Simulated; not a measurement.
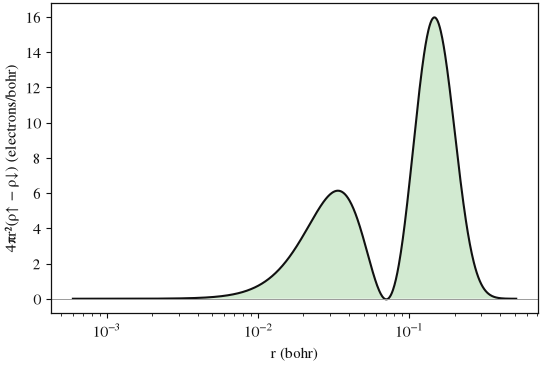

System: the polonium ion Po⁷⁰⁺, configuration [Ne] 3s2 3p2 (high spin). Computed with the in-house radial solver: scalar-relativistic Kohn-Sham, r2SCAN, spin-polarised, spherical densities, finite nucleus.

```
Z 84
configuration [Ne] 3s2 3p2 4s0 3d0
relativity scalar-relativistic
functional r2scan,r2scan
spin polarised
nucleus finite rms 5.5628 fm
c 137.035999084
```

The plot shows the radial spin density.

Q: Describe it and give its main numbers.

Answer: The curve integrates to 2 unpaired electrons, held by 3p (+2). Its largest value, 16.0 electrons/bohr, lies near r = 0.15 bohr. Regions of the opposite sign are negligible.

The run behind this needed 0.07 s of wall time on one thread (processor not recorded).
